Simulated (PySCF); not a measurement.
## Geometry relaxation, with input and output: CH₁₁N₂Si₃

- system: CH₁₁N₂Si₃, multiplicity 2
- method: PBE0-D3(BJ)/def2-SVP geometry optimisation, gas phase (PySCF 2.14.0)

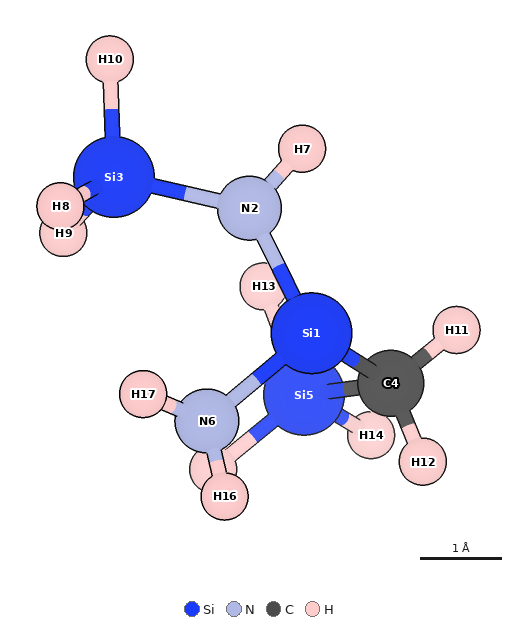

The starting structure (ball-and-stick view, seen at a tilt; atoms are numbered from 1 in the order of the input). Bond lengths as drawn: C–H 1.07 Å, C–Si 1.92 to 1.94 Å, H–N 1.00 to 1.01 Å, H–Si 1.44 to 1.49 Å and N–Si 1.71 to 1.76 Å.

### Input file
```
{"job": {"xc": "PBE0", "basis": "def2-SVP", "d3": "d3bj", "grid": 2, "kind": "geom", "shake": 0.01}, "charge": 0, "multiplicity": 2}
Si     1.420456    -0.059745     0.040405
N      0.543674     1.070861     1.072161
Si    -0.637451     0.761840     2.300544
C      0.842601     0.104694    -1.779597
Si    -1.068529    -0.134476    -2.012245
N      0.956180    -1.610590     0.593387
H      0.679681     2.040147     0.822360
H      0.020784    -0.093608     3.316425
H     -1.819597     0.111572     1.803117
H     -0.946934     2.070349     2.887573
H      1.094309     1.070053    -2.166864
H      1.347259    -0.639797    -2.362317
H     -1.818773     0.935199    -1.294921
H     -1.398692    -0.013994    -3.426462
H     -1.483425    -1.460464    -1.530058
H      1.382805    -2.405386     0.170332
H      0.876137    -1.746856     1.586251
```

The first line tells a small driver script what to run in PySCF; the rest is the geometry in Å.

Command:
```bash
OMP_NUM_THREADS=1 python <driver script> task.json out
```

### Output
```
step   0  E = -1021.81085923  max force = 0.030239
step   1  E = -1021.81937965  max force = 0.003444
step   2  E = -1021.81993458  max force = 0.001837
step   3  E = -1021.82043497  max force = 0.003608
step   4  E = -1021.82071180  max force = 0.002744
step   5  E = -1021.82096172  max force = 0.001600
step   6  E = -1021.82109211  max force = 0.001321
step   7  E = -1021.82118625  max force = 0.001156
step   8  E = -1021.82123939  max force = 0.000685
step   9  E = -1021.82128079  max force = 0.000715
step  10  E = -1021.82131343  max force = 0.000489
step  11  E = -1021.82134202  max force = 0.000533
step  12  E = -1021.82135687  max force = 0.000333
optimisation converged
```

### Trajectory as extended XYZ (Å, eV, eV/Å), 6 of the 13 frames kept, from step=0 to step=12
```
17
Properties=species:S:1:pos:R:3:forces:R:3 step=0 energy=-27804.88973
Si    1.4205   -0.0597    0.0404   -0.1520   1.1748  -0.5037
N     0.5437    1.0709    1.0722    0.3009  -0.4133  -0.6115
Si   -0.6374    0.7618    2.3005    1.1863   0.2951   0.0533
C     0.8426    0.1047   -1.7796   -1.5549  -0.4574   1.3158
Si   -1.0685   -0.1345   -2.0122    1.1906   0.3809   0.6360
N     0.9562   -1.6106    0.5934   -0.5029   0.1176   0.2845
H     0.6797    2.0402    0.8224    0.0400   0.2624  -0.0045
H     0.0208   -0.0936    3.3164   -0.1218  -0.2741   0.3344
H    -1.8196    0.1116    1.8031   -1.0044  -0.5135  -0.2818
H    -0.9469    2.0703    2.8876   -0.2689   0.3866   0.2934
H     1.0943    1.0700   -2.1669    0.4028   1.0362  -0.4385
H     1.3473   -0.6398   -2.3623    0.5778  -0.7331  -0.7126
H    -1.8188    0.9352   -1.2949   -0.0345   0.0178   0.1108
H    -1.3987   -0.0140   -3.4265   -0.2037   0.0208  -0.7679
H    -1.4834   -1.4605   -1.5301   -0.1574  -0.3508   0.1517
H     1.3828   -2.4054    0.1703    0.2754  -0.7761  -0.3769
H     0.8761   -1.7469    1.5862    0.0267  -0.1739   0.5175
17
Properties=species:S:1:pos:R:3:forces:R:3 step=2 energy=-27805.13668
Si    1.4074    0.0773    0.0771   -0.0005   0.0945  -0.0532
N     0.4228    1.2024    0.9836    0.0746   0.0123  -0.0181
Si   -0.7752    0.8195    2.1898   -0.0845  -0.0542   0.0155
C     0.9160    0.0301   -1.7513   -0.0156  -0.0521  -0.0094
Si   -0.9263   -0.2782   -2.0281    0.0027   0.0114  -0.0050
N     0.9922   -1.4668    0.7654    0.0164  -0.0369   0.0399
H     0.6082    2.1905    0.8380    0.0113  -0.0181   0.0455
H    -0.2390   -0.1177    3.2286    0.0078   0.0292   0.0100
H    -2.0061    0.1868    1.6237    0.0011   0.0082  -0.0064
H    -1.1566    2.0977    2.8639   -0.0010   0.0086  -0.0027
H     1.1923    0.9947   -2.2112   -0.0140   0.0001   0.0052
H     1.5065   -0.7406   -2.2772    0.0072  -0.0009   0.0106
H    -1.7359    0.7582   -1.3195    0.0012  -0.0043  -0.0032
H    -1.2678   -0.2149   -3.4861    0.0101   0.0002   0.0013
H    -1.3221   -1.6261   -1.5204    0.0121  -0.0065   0.0005
H     1.2597   -2.3119    0.2702   -0.0679   0.0073  -0.0257
H     1.1064   -1.6064    1.7653    0.0389   0.0012  -0.0048
17
Properties=species:S:1:pos:R:3:forces:R:3 step=5 energy=-27805.16463
Si    1.4247    0.1153    0.0842   -0.0353  -0.0823  -0.0062
N     0.5417    1.2469    1.0761   -0.0550   0.0148  -0.0319
Si   -0.7674    0.8467    2.1673    0.0430   0.0433  -0.0203
C     0.8894    0.0654   -1.7317    0.0065   0.0157   0.0246
Si   -0.9242   -0.3660   -2.0195    0.0274   0.0026  -0.0097
N     0.9610   -1.4256    0.7539    0.0248   0.0632   0.0155
H     0.8168    2.2238    1.0519    0.0261  -0.0076   0.0201
H    -0.3627   -0.1338    3.2206   -0.0021  -0.0077   0.0173
H    -1.9716    0.3067    1.4668    0.0140  -0.0282   0.0035
H    -1.1468    2.1214    2.8535   -0.0127  -0.0010  -0.0086
H     1.0993    1.0487   -2.1857   -0.0119   0.0059  -0.0069
H     1.5237   -0.6641   -2.2655    0.0115   0.0123  -0.0048
H    -1.8159    0.5883   -1.2970   -0.0011   0.0012   0.0137
H    -1.2570   -0.3046   -3.4790   -0.0072  -0.0032   0.0026
H    -1.2104   -1.7537   -1.5422   -0.0112  -0.0016  -0.0027
H     0.9296   -2.2495    0.1628    0.0046  -0.0043  -0.0036
H     1.2522   -1.6711    1.6949   -0.0215  -0.0230  -0.0026
17
Properties=species:S:1:pos:R:3:forces:R:3 step=7 energy=-27805.17074
Si    1.4192    0.0998    0.0885    0.0594  -0.0151   0.0072
N     0.5587    1.2518    1.0740   -0.0544   0.0480  -0.0215
Si   -0.7396    0.8535    2.1765   -0.0203   0.0110   0.0170
C     0.8957    0.0763   -1.7293    0.0230  -0.0086  -0.0367
Si   -0.9089   -0.3769   -2.0296   -0.0440   0.0022   0.0152
N     0.9155   -1.4263    0.7554   -0.0208  -0.0520  -0.0119
H     0.8508    2.2239    1.0547    0.0224  -0.0143   0.0231
H    -0.3118   -0.0364    3.3028    0.0186   0.0134  -0.0084
H    -1.8955    0.1987    1.4968   -0.0077  -0.0084  -0.0111
H    -1.2033    2.1461    2.7734    0.0111  -0.0090  -0.0064
H     1.0837    1.0748   -2.1612   -0.0075  -0.0101   0.0241
H     1.5473   -0.6255   -2.2801   -0.0070   0.0168   0.0106
H    -1.8092    0.5383   -1.2666    0.0018  -0.0072  -0.0053
H    -1.2545   -0.2744   -3.4834    0.0038   0.0047  -0.0015
H    -1.1811   -1.7839   -1.5995    0.0131   0.0056  -0.0032
H     0.8130   -2.2361    0.1525    0.0059   0.0033   0.0072
H     1.2026   -1.7089    1.6868    0.0027   0.0197   0.0015
17
Properties=species:S:1:pos:R:3:forces:R:3 step=10 energy=-27805.17420
Si    1.4153    0.0720    0.0928   -0.0096   0.0165  -0.0033
N     0.5629    1.2495    1.0612    0.0046  -0.0187  -0.0252
Si   -0.7357    0.8872    2.1744    0.0133  -0.0106   0.0036
C     0.8960    0.0888   -1.7264   -0.0164  -0.0029   0.0178
Si   -0.8986   -0.4063   -2.0327    0.0250  -0.0037  -0.0055
N     0.8760   -1.4480    0.7481   -0.0158   0.0196  -0.0002
H     0.9175    2.2005    1.0800    0.0053   0.0038   0.0064
H    -0.2984    0.0400    3.3302   -0.0112  -0.0061   0.0049
H    -1.8828    0.2003    1.5114    0.0045   0.0086   0.0036
H    -1.2025    2.1963    2.7277   -0.0045   0.0053   0.0055
H     1.0461    1.1144   -2.1044   -0.0006   0.0082  -0.0091
H     1.5659   -0.5625   -2.3131    0.0053  -0.0068  -0.0061
H    -1.8225    0.4230   -1.2048   -0.0022   0.0013   0.0037
H    -1.2649   -0.2260   -3.4739   -0.0023   0.0001   0.0009
H    -1.1073   -1.8475   -1.6907   -0.0040  -0.0050  -0.0018
H     0.7728   -2.2579    0.1459    0.0081  -0.0066   0.0000
H     1.1427   -1.7287    1.6860    0.0004  -0.0030   0.0049
17
Properties=species:S:1:pos:R:3:forces:R:3 step=12 energy=-27805.17538
Si    1.4054    0.0717    0.0902   -0.0065  -0.0063  -0.0098
N     0.5675    1.2558    1.0627    0.0156  -0.0074   0.0132
Si   -0.7298    0.9092    2.1833    0.0041   0.0044  -0.0085
C     0.8900    0.0989   -1.7296   -0.0073   0.0092   0.0114
Si   -0.8890   -0.4416   -2.0461    0.0080  -0.0021  -0.0034
N     0.8453   -1.4434    0.7410   -0.0023   0.0171   0.0076
H     0.9629    2.1896    1.1155   -0.0083   0.0038  -0.0056
H    -0.3119    0.0268    3.3202   -0.0030  -0.0036   0.0009
H    -1.9007    0.2708    1.5149   -0.0003  -0.0007   0.0025
H    -1.1540    2.2200    2.7670    0.0003   0.0008   0.0012
H     1.0139    1.1348   -2.0894   -0.0031  -0.0024  -0.0115
H     1.5758   -0.5260   -2.3270    0.0082   0.0004   0.0019
H    -1.8379    0.3348   -1.1952    0.0006  -0.0008   0.0040
H    -1.2640   -0.2339   -3.4814   -0.0011  -0.0008   0.0007
H    -1.0511   -1.8982   -1.7448   -0.0037  -0.0009  -0.0018
H     0.7649   -2.2597    0.1437    0.0040  -0.0029  -0.0023
H     1.0953   -1.7150    1.6866   -0.0051  -0.0081  -0.0006
```

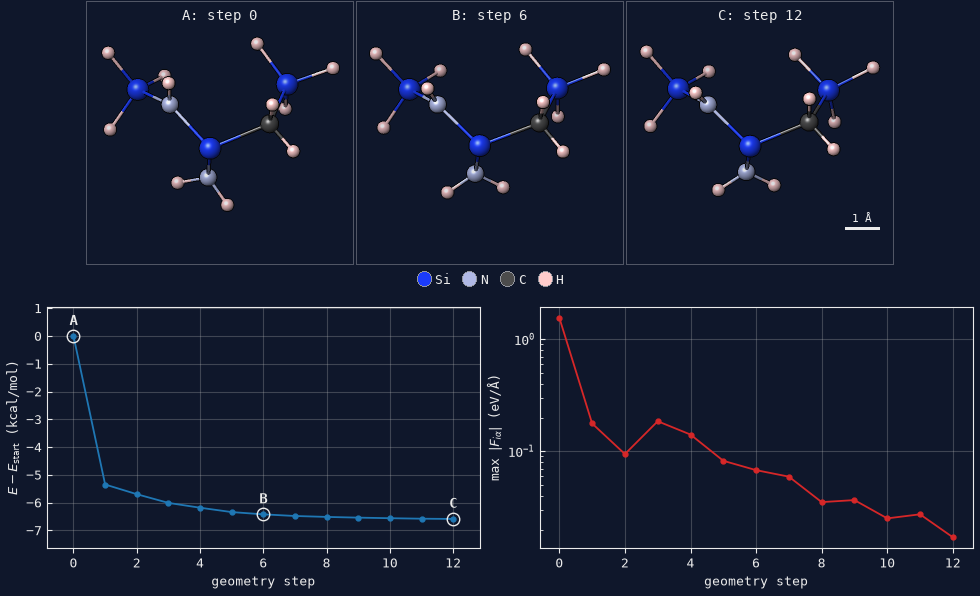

Frames of the relaxation (ball-and-stick view, seen at a tilt) above the curves, on which the letters mark them (steps are counted from 0).

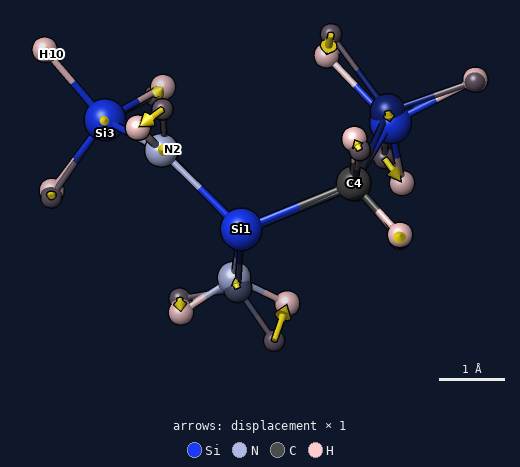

Start (faint) and end (solid) with the displacements as yellow arrows, at true length (ball-and-stick view, seen at a tilt). The two geometries are laid on each other by the best rigid fit. The energy falls by 6.59 kcal/mol in 12 geometry steps. The largest force component goes from 1.6 to 0.017 eV/Å. The largest move after the best rigid fit is that of H16, 0.73 Å. Largest moves by element: H 0.73 Å, Si 0.20 Å, N 0.17 Å, C 0.05 Å. Distances before and after: C4–Si5 1.940 → 1.886 Å, Si3–H9 1.438 → 1.492 Å, Si5–H14 1.457 → 1.498 Å, C4–H11 1.070 → 1.104 Å. Among the angles that change: N2–Si3–H8 106.6° → 113.3°, Si1–N2–Si3 129.8° → 125.3°, Si1–N2–H7 113.8° → 117.8°. (Atoms are counted from 1 in the order of the input.)

### Summary

```tsv
quantity	value
outcome	converged
total energy	−1021.821357 hartree
⟨S²⟩	0.752
dipole moment	1.48 D
point group	C1
hardware	1 CPU thread, shared host
wall time	3.3 min
peak memory	0.89 GiB
```

Hardware used: one thread of Intel Xeon 6975P-C. The machine was shared with other jobs.
